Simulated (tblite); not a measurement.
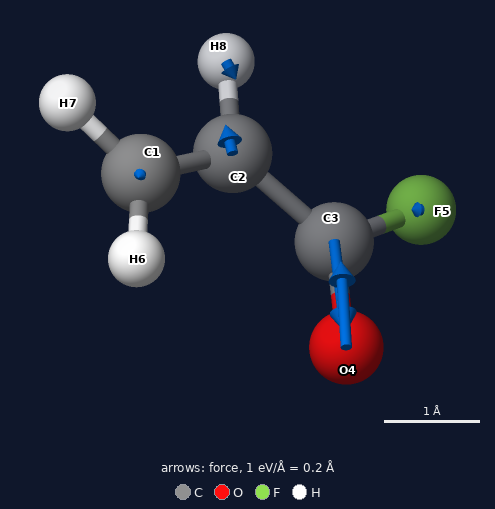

Starting geometry of C$_{3}$H$_{3}$FO with the computed forces as blue arrows. Style: ball-and-stick. Shown at a tilt.

Method: GFN2-xTB geometry optimisation, gas phase (tblite 0.8.0). 

### Is this structure relaxed? If not, where do the atoms go?

It isn't relaxed: the largest force vector, on C3, is 5.56 eV/Å. The final displacements follow the starting forces only in part (cosine between the two patterns 0.47). The largest move after the best rigid fit is that of H8, 0.13 Å. By element the largest moves are H 0.13 Å, F 0.09 Å, C 0.07 Å, O 0.05 Å. Some distances before and after: C3–O4 1.275 → 1.183 Å, C2–H8 1.116 → 1.080 Å, C2–C3 1.443 → 1.462 Å, C3–F5 1.349 → 1.367 Å. Bond angles that change, for instance: C1–C2–H8 115.0° → 123.2°, C2–C3–F5 118.1° → 110.8°, C2–C3–O4 123.1° → 130.0°. Over 16 geometry steps the energy falls by 36.4 kJ/mol. The run took 0.04 s on 1 thread of Arm Neoverse V2, on a shared host.
